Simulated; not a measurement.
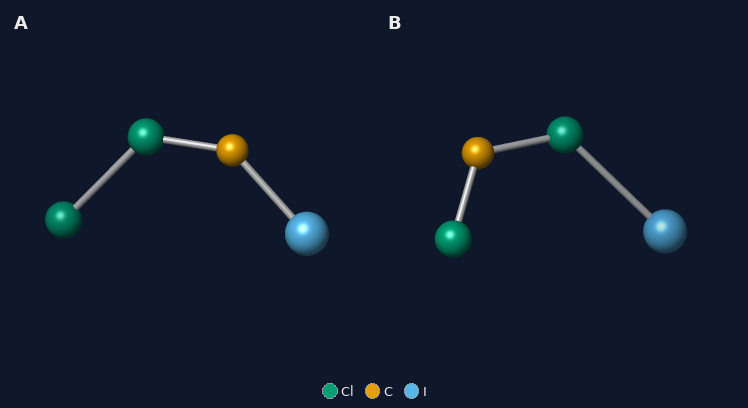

2 stationary structures of one formula. State: charge +1, singlet. Geometries: PBE0-D4/def2-TZVP. Electronic energies: RHF-CCSD(T) (frozen core)/def2-TZVPP, without zero-point energy. No frequency run is at hand to confirm each as a minimum.

### Rank them by energy, lowest first.

B is lowest (Cs); A lies 51.5 kJ/mol above it (Cs).

Give E(B) − E(A) in kJ/mol at these levels too: PBE0-D4/def2-TZVP; ωB97M-V/def2-TZVPP; PBE0-D4/def2-TZVPP; RHF-CCSD(T) (frozen core)/def2-TZVPP; B3LYP-D4/def2-TZVPP; PBE-D4/def2-TZVPP; r2SCAN-D4/def2-TZVPP.

```csv
level,E(B) − E(A) (kJ/mol)
PBE0-D4/def2-TZVP,−59.0
ωB97M-V/def2-TZVPP,−79.7
PBE0-D4/def2-TZVPP,−58.9
RHF-CCSD(T) (frozen core)/def2-TZVPP,−51.5
B3LYP-D4/def2-TZVPP,−57.1
PBE-D4/def2-TZVPP,−42.5
r2SCAN-D4/def2-TZVPP,−47.3
```

Cost: 14 timed runs behind this (inputs of 4 atoms) needed 2 to 84 s of wall time each (median 4.2 s), on 2 threads of AMD EPYC 7R13. The hosts were shared, so the times are rough. The program was a development build.
